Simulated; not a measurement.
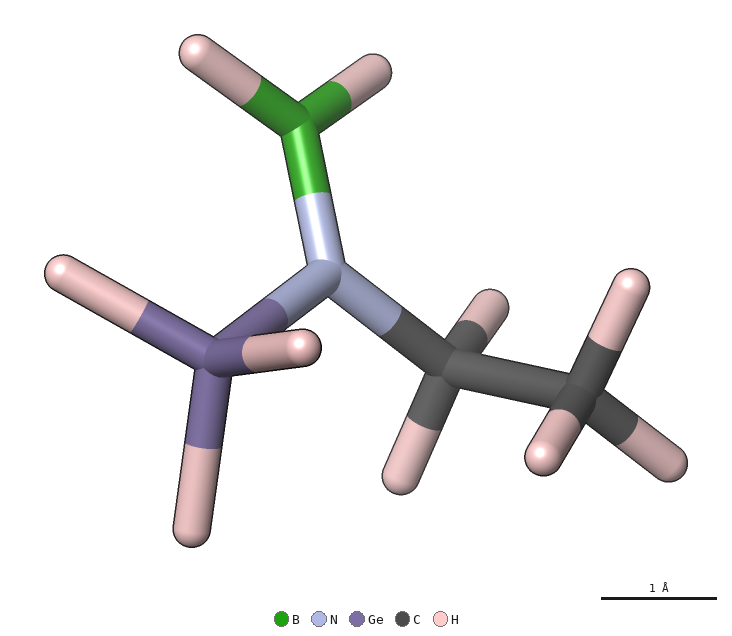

Starting geometry of the run.

Input file:

```yaml
crystal:
  periodic: [false, false, false]
  atoms:
    - {symbol: B, position_ang: [-0.235187, 1.617467, 1.121190]}
    - {symbol: N, position_ang: [0.040808, 0.371412, 0.571000]}
    - {symbol: Ge, position_ang: [1.794375, -0.251782, 0.460969]}
    - {symbol: C, position_ang: [-1.005165, -0.496319, 0.042006]}
    - {symbol: C, position_ang: [-0.944371, -0.654001, -1.465936]}
    - {symbol: H, position_ang: [-1.373512, 1.996500, 1.175348]}
    - {symbol: H, position_ang: [0.664551, 2.294185, 1.534720]}
    - {symbol: H, position_ang: [2.362631, -0.025858, -0.950793]}
    - {symbol: H, position_ang: [1.749135, -1.763278, 0.751223]}
    - {symbol: H, position_ang: [2.623708, 0.500881, 1.502909]}
    - {symbol: H, position_ang: [-0.936106, -1.482971, 0.516364]}
    - {symbol: H, position_ang: [-1.968280, -0.069026, 0.332242]}
    - {symbol: H, position_ang: [-1.758550, -1.292894, -1.815706]}
    - {symbol: H, position_ang: [-0.005013, -1.112116, -1.788092]}
    - {symbol: H, position_ang: [-1.030825, 0.317198, -1.958144]}
basis:
  gaussian: {orbitals: def2-SVP}
hamiltonian: {xc: {name: revPBE}}
md: {timestep: 2 fs, n_steps: 30, ensemble: nvt_langevin, temperature: 1500, initial_velocities: maxwell_boltzmann, friction: 0.01, seed: 392}
```

Command:

```sh
dft run in.yaml --threads 2 --pin off --events-out ev --progress --plain --max-ram 32768MiB --backend cpu
```

What the program printed (its end):

```
mean field -60904.94706410 eV, -2238.2155217496 hartree, gradient 2.0e-5 eV, S^2 0.000000; 1 other end points of the search recorded, 0 dependent functions left out
the calculation of the forces begins
reference -60904.94711682 eV, -2238.2155236874 hartree; 33, 33 occupied and 105, 105 virtual orbitals, 1573 factors
md step    30: t =    60.00 fs  T =  1126.8 K  F+E_penalty+E_count = -60904.94706410 eV  E_kin = 2.184761 eV  (31 SCF iters)
Total energy: -60904.94711682 eV, -2238.2155236874 hartree
Atom 0 at    -0.446210     1.455318     1.005623 Å, force    -0.735417     0.338565     0.501816 eV/Å
Atom 1 at     0.048015     0.173768     0.665100 Å, force     1.884904     1.322671     0.364307 eV/Å
Atom 2 at     1.974611     0.009479     0.446686 Å, force     0.924144    -1.287648    -1.050823 eV/Å
Atom 3 at    -0.721476    -0.792838    -0.064754 Å, force    -1.288210    -0.655962    -0.102970 eV/Å
Atom 4 at    -0.447842    -0.785602    -1.610124 Å, force    -1.678934     3.892037     0.814256 eV/Å
Atom 5 at    -1.686761     1.527621     0.831135 Å, force     0.585645     0.390305     0.206697 eV/Å
Atom 6 at     0.232318     2.413778     1.506844 Å, force    -0.413166    -0.997909    -0.534994 eV/Å
Atom 7 at     2.602593     0.388580    -1.002593 Å, force    -0.769977     0.139787     0.642931 eV/Å
Atom 8 at     2.356816    -1.555903     0.437557 Å, force    -0.451346     0.549981     0.225278 eV/Å
Atom 9 at     2.978566     0.652064     1.429886 Å, force    -0.476764     0.313601     0.398908 eV/Å
Atom 10 at    -0.569063    -1.820315     0.322891 Å, force     0.293879    -0.169085     0.116033 eV/Å
Atom 11 at    -1.872405    -0.620212     0.177991 Å, force     1.890393     0.076467    -0.595122 eV/Å
Atom 12 at    -1.484925    -0.917053    -1.869585 Å, force    -0.835953    -0.722766    -1.423567 eV/Å
Atom 13 at     0.201554    -1.498639    -2.081730 Å, force     0.830579    -0.615460    -0.219439 eV/Å
Atom 14 at    -0.308445     0.374657    -1.967602 Å, force     0.240223    -2.574585     0.656688 eV/Å
Dipole moment:     0.019281    -0.259970    -0.169226 e Å
```

The run converged.

The run behind this (15 atoms in its input) took 74 s on 2 threads of AMD EPYC 7R13. The host was shared with other jobs. The program was a development build.
